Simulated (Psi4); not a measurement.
## Geometry relaxation of SnO (part 1 of 3)

System: SnO (tin(ii) oxide), SMILES [O]=[Sn].
Method: BLYP/def2-SVP, RKS, core potentials def2 (Psi4 1.11).

The atoms were displaced at random from an optimised geometry.

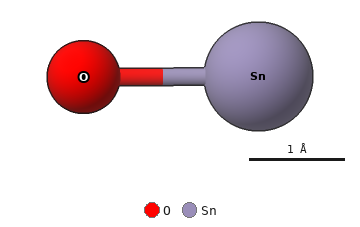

The structure as given in the input (ball-and-stick view, seen on its broad side). Sticks mark near contacts.

## Input file (calc.dat)
```
memory 1.6 GB

molecule system {
  O     -0.010210     0.044245    -0.031331
  Sn    -0.052464    -0.058244     1.821109
}

set basis def2-SVP

optimize("blyp")
```

Command:
```bash
psi4 calc.dat calc.out -n 1
```

## Output
```
Psi4 1.11 release

gradient() will perform analytic gradient computation.

   => Loading Basis Set <=

    Name: DEF2-SVP
    Role: ORBITAL
    Keyword: BASIS

    !!!  WARNING: ECP capability is in beta. Please check occupations closely.  !!!

         ---------------------------------------------------------
                                   SCF
                              RKS Reference
                        1 Threads,   1525 MiB Core
         ---------------------------------------------------------

  ==> Geometry <==

    Molecular point group: c2v
    Full point group: C_inf_v

    Geometry (in Angstrom), charge = 0, multiplicity = 1:

       Center              X                  Y                   Z               Mass
    ------------   -----------------  -----------------  -----------------  -----------------
         O            0.000000000000    -0.000000000000    -1.637334261845    15.994914619570
         SN           0.000000000000     0.000000000000     0.218419856899   119.902201630000

  Running in c2v symmetry.

  Rotational constants: A = ************  B =      0.34686  C =      0.34686 [cm^-1]
  Rotational constants: A = ************  B =  10398.66268  C =  10398.66268 [MHz]
  Nuclear repulsion =   50.187246326001670

  Charge       = 0
  Multiplicity = 1
  Electrons    = 30
  Nalpha       = 15
  Nbeta        = 15

  ==> Algorithm <==

  SCF Algorithm Type is DF.
  DIIS enabled.
  MOM disabled.
  Fractional occupation disabled.
  Guess Type is SAD.
  Energy threshold   = 1.00e-08
  Density threshold  = 1.00e-08
  Integral threshold = 1.00e-12

  ==> Primary Basis <==

  Basis Set: DEF2-SVP
    Blend: DEF2-SVP
    Number of shells: 16
    Number of basis functions: 40
    Number of Cartesian functions: 43
    Spherical Harmonics?: true
    Max angular momentum: 2

  Core potential: DEF2-SVP
    Number of shells: 4
    Number of ECP primitives: 18
    Number of ECP core electrons: 28
    Max angular momentum: 3

  ==> DFT Potential <==

   => LibXC <=

    Version 7.1.2

   => Composite Functional: BLYP <=

    BLYP GGA Exchange-Correlation Functional

    Deriv               =              1
    GGA                 =           TRUE
    Meta                =          FALSE

    Exchange Hybrid     =          FALSE
    MP2 Hybrid          =          FALSE

   => Exchange Functionals <=

    1.0000     XC_GGA_X_B88

   => Correlation Functionals <=

    1.0000     XC_GGA_C_LYP

   => LibXC Density Thresholds  <==

    XC_GGA_C_LYP:  1.00E-14
    XC_GGA_X_B88:  1.00E-15

   => Molecular Quadrature <=

    Radial Scheme          =       TREUTLER
    Pruning Scheme         =           NONE
    Nuclear Scheme         =       TREUTLER

    Blocking Scheme        =         OCTREE
    BS radius alpha        =              1
    Pruning alpha          =              1
    Radial Points          =             75
    Spherical Points       =            302
    Total Points           =          42612
    Total Blocks           =            401
    Max Points             =            256
    Max Functions          =             40
    Weights Tolerance      =       1.00E-15

   => Loading Basis Set <=

    Name: (DEF2-SVP AUX)
    Role: JKFIT
    Keyword: DF_BASIS_SCF

  ==> Integral Setup <==

  DFHelper Memory: AOs need 0.005 GiB; user supplied 1.073 GiB.
  SCF_SUBTYPE=INCORE selected. In-core MEM_DF algorithm will be used.
  Using in-core AOs.

  ==> MemDFJK: Density-Fitted J/K Matrices <==

    J tasked:                   Yes
    K tasked:                    No
    wK tasked:                   No
    Memory [MiB]:              1099
    Algorithm:                 Core
    Schwarz Cutoff:           1E-12
    Mask sparsity (%):       0.0000
    Fitting Condition:        1E-10

   => Auxiliary Basis Set <=

  Basis Set: (DEF2-SVP AUX)
    Blend: DEF2-UNIVERSAL-JKFIT
    Number of shells: 71
    Number of basis functions: 295
    Number of Cartesian functions: 402
    Spherical Harmonics?: true
    Max angular momentum: 5

  Cached 100.0% of DFT collocation blocks in 0.044 [GiB].

  Minimum eigenvalue in the overlap matrix is 3.6826768392E-02.
  Reciprocal condition number of the overlap matrix is 1.1377954036E-02.
    Using symmetric orthogonalization.

  ==> Pre-Iterations <==

  SCF Guess: Superposition of Atomic Densities via on-the-fly atomic UHF (no occupation information).

   -------------------------
    Irrep   Nso     Nmo
   -------------------------
     A1        19      19
     A2         3       3
     B1         9       9
     B2         9       9
   -------------------------
    Total      40      40
   -------------------------

  ==> Iterations <==

                           Total Energy        Delta E     RMS |[F,P]|

   @DF-RKS iter SAD:  -287.98468962080699   -2.87985e+02   0.00000e+00
   @DF-RKS iter   1:  -288.97116441553965   -9.86475e-01   4.12798e-02 DIIS/ADIIS
   @DF-RKS iter   2:  -282.27677878567602    6.69439e+00   1.01329e-01 ADIIS
   @DF-RKS iter   3:  -288.05590119558190   -5.77912e+00   7.05474e-02 DIIS/ADIIS
   @DF-RKS iter   4:  -289.38819772843101   -1.33230e+00   9.38529e-03 DIIS/ADIIS
   @DF-RKS iter   5:  -289.38089315827767    7.30457e-03   9.62906e-03 DIIS/ADIIS
   @DF-RKS iter   6:  -289.40454282715240   -2.36497e-02   1.09718e-03 DIIS/ADIIS
   @DF-RKS iter   7:  -289.40480180650997   -2.58979e-04   5.27053e-04 DIIS/ADIIS
   @DF-RKS iter   8:  -289.40488081720213   -7.90107e-05   1.03090e-05 DIIS
   @DF-RKS iter   9:  -289.40488083035319   -1.31511e-08   8.81378e-06 DIIS
   @DF-RKS iter  10:  -289.40488085000601   -1.96528e-08   1.63918e-07 DIIS
   @DF-RKS iter  11:  -289.40488085001351   -7.50333e-12   7.77812e-09 DIIS
  Energy and wave function converged.

  ==> Post-Iterations <==

   Electrons on quadrature grid:
      Ntotal   =   29.9999902574 ; deviation = -9.743e-06

    Orbital Energies [Eh]
    ---------------------

    Doubly Occupied:

       1A1   -18.752308     2A1    -4.901523     1B1    -3.283521
       1B2    -3.283521     3A1    -3.273803     4A1    -0.954467
       5A1    -0.944938     1A2    -0.944937     2B1    -0.937283
       2B2    -0.937283     6A1    -0.749697     7A1    -0.381730
       3B2    -0.231986     3B1    -0.231986     8A1    -0.226534

    Virtual:

       4B1    -0.101136     4B2    -0.101136     9A1     0.002000
      10A1     0.122364     5B1     0.205618     5B2     0.205618
      11A1     0.273152    12A1     0.302945     2A2     0.302945
       6B1     0.362108     6B2     0.362108    13A1     0.499597
      14A1     0.972272     7B2     0.987799     7B1     0.987799
      15A1     1.281114     3A2     2.592231    16A1     2.592273
       8B2     2.626427     8B1     2.626427    17A1     2.785622
       9B1    14.286584     9B2    14.286584    18A1    14.859857
      19A1    51.487160

    Final Occupation by Irrep:
             A1    A2    B1    B2
    DOCC [     8,    1,    3,    3 ]
    NA   [     8,    1,    3,    3 ]
    NB   [     8,    1,    3,    3 ]

  @DF-RKS Final Energy:  -289.40488085001351

   => Energetics <=

    Nuclear Repulsion Energy =             50.1872463260016701
    One-Electron Energy =                -580.3412526090505708
    Two-Electron Energy =                 267.2900038612091862
    DFT Exchange-Correlation Energy =     -26.5408784281737695
    Empirical Dispersion Energy =           0.0000000000000000
    VV10 Nonlocal Energy =                  0.0000000000000000
    Total Energy =                       -289.4048808500135124

Computation Completed

Properties will be evaluated at   0.000000,   0.000000,   0.000000 [a0]

Properties computed using the SCF density matrix

 Multipole Moments:

 ------------------------------------------------------------------------------------
     Multipole            Electronic (a.u.)      Nuclear  (a.u.)        Total (a.u.)
 ------------------------------------------------------------------------------------

 L = 1.  Multiply by 2.5417464519 to convert [e a0] to [Debye]
 Dipole X            :          0.0000000           -0.0000000           -0.0000000
 Dipole Y            :          0.0000000            0.0000000            0.0000000
 Dipole Z            :         17.0188377          -15.6723250            1.3465127
 Magnitude           :                                                    1.3465127

 ------------------------------------------------------------------------------------

	total time  =          2 seconds =       0.03 minutes

         ------------------------------------------------------------
                                   SCF GRAD
         ------------------------------------------------------------

  ==> Geometry <==

    Molecular point group: c2v
    Full point group: C_inf_v

    Geometry (in Angstrom), charge = 0, multiplicity = 1:

       Center              X                  Y                   Z               Mass
    ------------   -----------------  -----------------  -----------------  -----------------
         O           -0.000000000000     0.000000000000    -1.637334261845    15.994914619570
         SN           0.000000000000     0.000000000000     0.218419856899   119.902201630000

  Nuclear repulsion =   50.187246326001670

  ==> Basis Set <==

  Basis Set: DEF2-SVP
    Blend: DEF2-SVP
    Number of shells: 16
    Number of basis functions: 40
    Number of Cartesian functions: 43
    Spherical Harmonics?: true
    Max angular momentum: 2

  Core potential: DEF2-SVP
    Number of shells: 4
    Number of ECP primitives: 18
    Number of ECP core electrons: 28
    Max angular momentum: 3

  ==> DFJKGrad: Density-Fitted SCF Gradients <==

    Gradient:                    1
    J tasked:                  Yes
    K tasked:                   No
    wK tasked:                  No
    Integrals threads:           1
    Memory [MiB]:             1144
    Schwarz Cutoff:          1E-12
    Fitting Condition:       1E-10

   => Auxiliary Basis Set <=

  Basis Set: (DEF2-SVP AUX)
    Blend: DEF2-UNIVERSAL-JKFIT
    Number of shells: 71
    Number of basis functions: 295
    Number of Cartesian functions: 402
    Spherical Harmonics?: true
    Max angular momentum: 5

   => Molecular Quadrature <=

    Radial Scheme          =       TREUTLER
    Pruning Scheme         =           NONE
    Nuclear Scheme         =       TREUTLER

    Blocking Scheme        =         OCTREE
    BS radius alpha        =              1
    Pruning alpha          =              1
    Radial Points          =             75
    Spherical Points       =            302
    Total Points           =          42612
    Total Blocks           =            401
    Max Points             =            256
    Max Functions          =             40
    Weights Tolerance      =       1.00E-15

  -Total Gradient:
     Atom            X                  Y                   Z
    ------   -----------------  -----------------  -----------------
       1        0.000000000000     0.000000000000     0.014728842199
       2       -0.000000000000     0.000000000000    -0.014650419849

	total time  =          0 seconds =       0.00 minutes

    			-----------------------------------------

    			 OPTKING 3.0: for geometry optimizations

    			        with contributions from

    			-----------------------------------------

	                            ===> Fragment 1 <==

	 Z (Atomic Numbers)          Masses                          Geom
	       8.000000            15.994915         -0.00000000  0.00000000 -3.09411333
	      50.000000            119.902202         0.00000000  0.00000000  0.41275371

	 - Coordinate -           - BOHR/RAD -       - ANG/DEG -
	 R(1,2)           =         3.506867           1.855754

	        --- Internal Coordinate Step in ANG or DEG, aJ/ANG or AJ/DEG ---
	-------------------------------------------------------------------------------
	           Coordinate      Previous         Force          Change          New
	           ----------      --------        ------          ------        ------
	               R(1,2)       1.85575        0.12102        0.03490       1.89066
	-------------------------------------------------------------------------------

	                                 ==> Convergence Check <==

	Measures of convergence in internal coordinates in au.

	Criteria marked as inactive (o), active & met (*), and active & unmet ( ).

	----------------------------------------------------------------------------------------------~
	   Step    Total Energy     Delta E     Max Force     RMS Force      Max Disp      RMS Disp   ~
	----------------------------------------------------------------------------------------------~
	  Convergence Criteria     1.00e-06 *    3.00e-04 *             o    1.20e-03 *             o~
	----------------------------------------------------------------------------------------------~
	     1    -289.40488085   -2.89e+02      1.47e-02      1.47e-02 o    6.60e-02      6.60e-02 o  ~
	----------------------------------------------------------------------------------------------

Next Geometry in Ang
	Fragment 1 (Ang)

	    O  -0.0000000000   0.0000000000  -1.6547858009
	   Sn   0.0000000000   0.0000000000   0.2358713959

    Structure for next step:
    Molecular point group: c2v
    Full point group: C_inf_v

    Geometry (in Angstrom), charge = 0, multiplicity = 1:

    O            0.000000000000     0.000000000000    -1.668129292810
    SN           0.000000000000    -0.000000000000     0.222527903993

gradient() will perform analytic gradient computation.

  ==> Geometry <==

    Molecular point group: c2v
    Full point group: C_inf_v

    Geometry (in Angstrom), charge = 0, multiplicity = 1:
```

Cost: the Psi4 run behind this (2 atoms in its input) took 11 s (wall time) on one thread of Intel Xeon Platinum 8259CL (Skylake/Cascade Lake). The host was shared, so the time is rough.
